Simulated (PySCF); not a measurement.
**NMR shielding calculation of C₂H₁₂OSSi₃**

C₂H₁₂OSSi₃, computed with GIAO WP04/pcSseg-1 NMR shielding, non-relativistic, IEF-PCM benzene (PySCF 2.14.0).

The geometry comes from this level: GFN2-xTB. Figures and captions count atoms from 1; the log counts them from 0 in places.

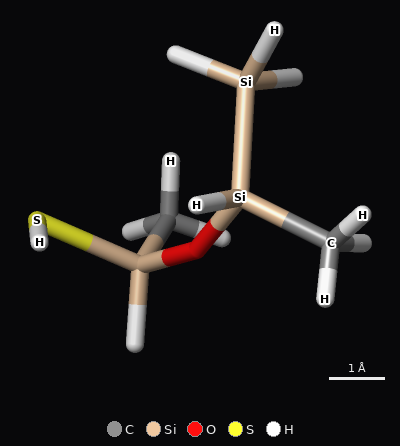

*The structure as given in the input (stick view, seen at a tilt).*

## The input
```
{"job": {"xc": "WP04", "basis": "pcSseg-1", "solvent": "benzene", "kind": "nmr", "pop": false}, "charge": 0, "multiplicity": 1}
C     -2.382541     1.362617    -0.687010
Si    -1.166124     0.638332     0.581333
Si    -1.370894    -1.638209     0.911571
O      0.324078     0.949674    -0.041214
Si     1.883363     0.623571    -0.292582
C      2.124469    -0.980270    -1.258610
S      2.828257     0.356465     1.628069
H     -2.329210     0.838038    -1.637709
H     -2.182769     2.412598    -0.883644
H     -3.403309     1.282615    -0.325611
H     -1.190877     1.477490     1.793652
H     -1.435787    -2.403127    -0.343927
H     -2.596287    -1.961345     1.650352
H     -0.254734    -2.215845     1.669575
H      2.403231     1.830686    -0.919819
H      3.178170    -1.170513    -1.435938
H      1.720086    -1.833938    -0.719623
H      1.627998    -0.927877    -2.222690
H      2.213077     1.368289     2.218448
```

The first line tells a small driver script what to run in PySCF; the rest is the geometry in Å.

Launched with:
```bash
OMP_NUM_THREADS=1 python <driver script> task.json out
```

## What the program printed
```
coarse grid: 17200 points
cycle   1  E = -1442.4291264133  dE =  3.750e-01  |g| = 1.287e+00  |ddm| = 4.013e+00
cycle   2  E = -1441.7560128913  dE =  6.731e-01  |g| = 2.177e+00  |ddm| = 3.016e+00
cycle   3  E = -1442.7122341029  dE = -9.562e-01  |g| = 3.636e-01  |ddm| = 2.456e+00
cycle   4  E = -1442.7381281729  dE = -2.589e-02  |g| = 1.144e-01  |ddm| = 4.036e-01
cycle   5  E = -1442.7411745128  dE = -3.046e-03  |g| = 2.227e-02  |ddm| = 1.065e-01
cycle   6  E = -1442.7412817535  dE = -1.072e-04  |g| = 7.487e-03  |ddm| = 3.034e-02
cycle   7  E = -1442.7412946043  dE = -1.285e-05  |g| = 1.224e-03  |ddm| = 8.799e-03
cycle   8  E = -1442.7412949455  dE = -3.412e-07  |g| = 3.735e-04  |ddm| = 1.762e-03
final grid: 145616 points
cycle   9  E = -1442.8060395480  dE = -3.428e-05  |g| = 9.449e-03  |ddm| = 2.738e-02
cycle  10  E = -1442.8060160735  dE =  2.347e-05  |g| = 1.420e-02  |ddm| = 1.637e-02
cycle  11  E = -1442.8060582758  dE = -4.220e-05  |g| = 1.749e-03  |ddm| = 1.038e-02
cycle  12  E = -1442.8060588426  dE = -5.667e-07  |g| = 3.193e-04  |ddm| = 1.674e-03
cycle  13  E = -1442.8060588650  dE = -2.245e-08  |g| = 6.339e-05  |ddm| = 3.282e-04
cycle  14  E = -1442.8060588659  dE = -8.495e-10  |g| = 1.566e-05  |ddm| = 8.798e-05
```

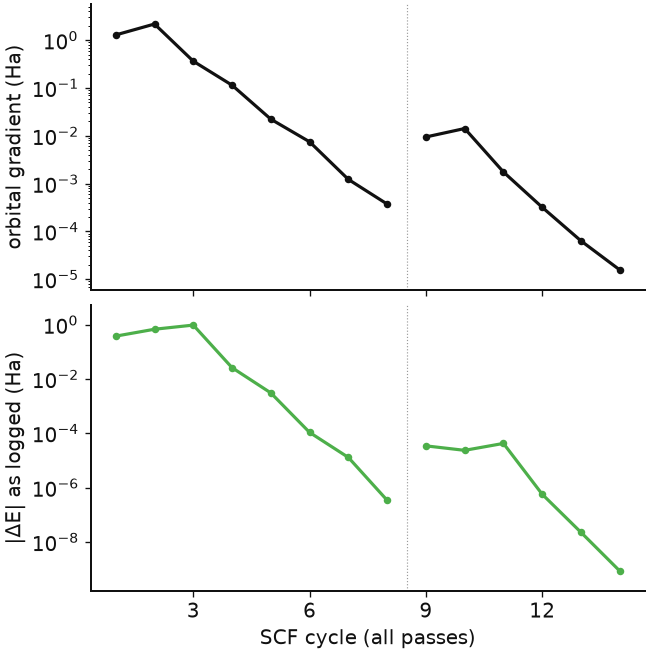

*Convergence of the self-consistent field: orbital gradient and size of the energy change against the SCF cycle. The dotted line marks the change from a coarse to the final integration grid.*

The first 8 cycles use a coarse grid, the final grid takes over at cycle 9, and the field converges after 14 cycles in all.

```
converged SCF energy = -1442.8060588659

GIAO shielding tensors (ppm)
atom      isotropic    diamagn.    paramagn.     s11        s22        s33       span
  0 C      172.362     254.606     -82.245    160.489    175.265    181.331     20.842
  1 Si     346.876     885.030    -538.154    300.278    355.875    384.475     84.197
  2 Si     438.484     884.919    -446.435    422.339    439.636    453.477     31.138
  3 O      270.764     408.696    -137.932    224.813    263.869    323.610     98.797
  4 Si     349.031     884.172    -535.142    317.878    358.905    370.309     52.430
  5 C      172.690     257.293     -84.603    164.969    170.320    182.780     17.811
  6 S      661.029    1062.935    -401.906    554.671    622.042    806.374    251.703
  7 H       31.494      33.763      -2.269     27.899     30.059     36.525      8.626
  8 H       31.187      30.898       0.288     27.213     29.074     37.273     10.060
  9 H       32.040      29.127       2.913     28.064     29.121     38.936     10.872
 10 H       27.221      32.057      -4.836     23.650     26.398     31.615      7.965
 11 H       29.106      33.136      -4.030     26.540     27.547     33.231      6.691
 12 H       29.266      30.576      -1.310     26.111     26.760     34.926      8.815
 13 H       28.871      32.980      -4.109     25.343     28.412     32.858      7.515
 14 H       27.124      30.208      -3.085     23.324     25.242     32.805      9.481
 15 H       31.765      28.270       3.495     27.328     29.265     38.702     11.374
 16 H       31.476      35.723      -4.247     27.842     30.369     36.217      8.375
 17 H       31.528      33.720      -2.192     27.591     29.216     37.777     10.187
 18 H       31.633      33.146      -1.512     24.273     28.945     41.683     17.410
```

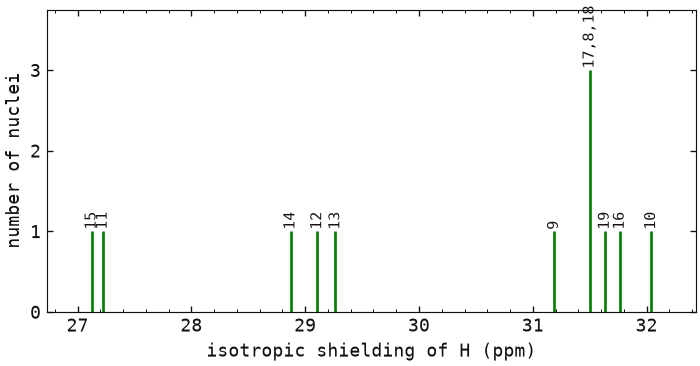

*Isotropic shieldings of the hydrogen nuclei in this fixed geometry, labelled by atom number; shielding grows to the right, so chemical shift grows to the left.*

The least shielded is H15 (27.1 ppm), the most shielded H10 (32.0 ppm).

## Results in brief

```csv
quantity,value
outcome,converged
total energy,−1442.806059 hartree
HOMO,−8.32 eV
LUMO,−1.71 eV
dipole moment,2.19 D
"isotropic shielding, C",172.4 to 172.7 ppm
"isotropic shielding, Si",346.9 to 438.5 ppm
"isotropic shielding, O",270.8 ppm
"isotropic shielding, S",661.0 ppm
"isotropic shielding, H",27.1 to 32.0 ppm
hardware,"1 CPU thread, shared host"
wall time,32 s
peak memory,1.3 GiB
```

Hardware: one thread of AMD EPYC 7B13. The machine was shared with other jobs.
